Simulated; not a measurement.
The nobelium ion No²⁺; electrons: [Xe] 4f14 5d10 5f14 6s1 6p6 6d1 (open shells shared over both j by 2j + 1). Level of theory: Dirac Kohn-Sham, BLYP, spin-unpolarised, spherical densities, finite nucleus. Computed with the in-house radial solver.

```
Z 102
configuration [Xe] 4f14 5d10 5f14 6s1 6p6 6d1
relativity Dirac
functional b88,lyp
spin unpolarised
j_filling average
nucleus finite rms 5.8989 fm
c 137.035999084
```

Wanted: the electron density ρ(r) on a logarithmic scale.

The density falls from 5.6×10⁶ electrons/bohr³ at the inner end (r = 0.00049 bohr) to 0.001 at r = 3.79 bohr, a common measure of the size of an atom or ion. The highest occupied orbital, 6d5/2 (⟨r⟩ = 2.57 bohr, −14.3 eV), is also the most diffuse and sets the fall-off far out: over the last part drawn ln ρ falls by 1.8 per bohr, against 2√(−2ε) = 2.1 for the pure exponential. The steps in the slope mark the shells; the radial density has its minima at 0.016, 0.063, 0.18 and 0.51 bohr.

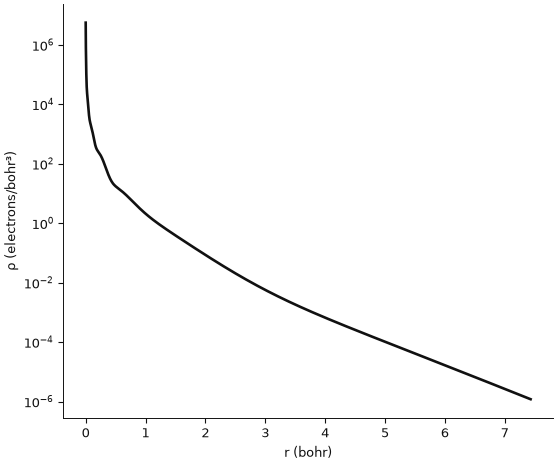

Cost: the run behind this took 0.2 s on one thread (processor not recorded).
